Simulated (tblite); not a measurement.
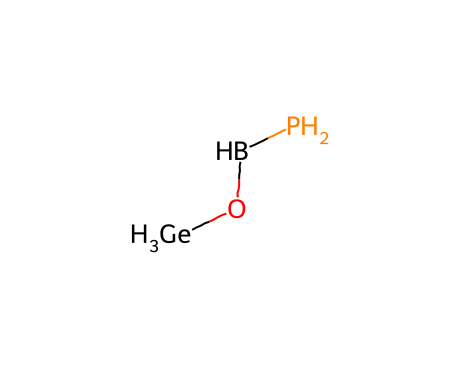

Simulated data, not a measurement (program: tblite).

Skeletal drawing of a molecule.

### Transcribe the drawing into SMILES.

PB[O][GeH3]

### What is the molecular formula?

BGeH6OP.

### An optimisation with GFN2-xTB gave a structure of which point group?

C1. Other conformers may differ.
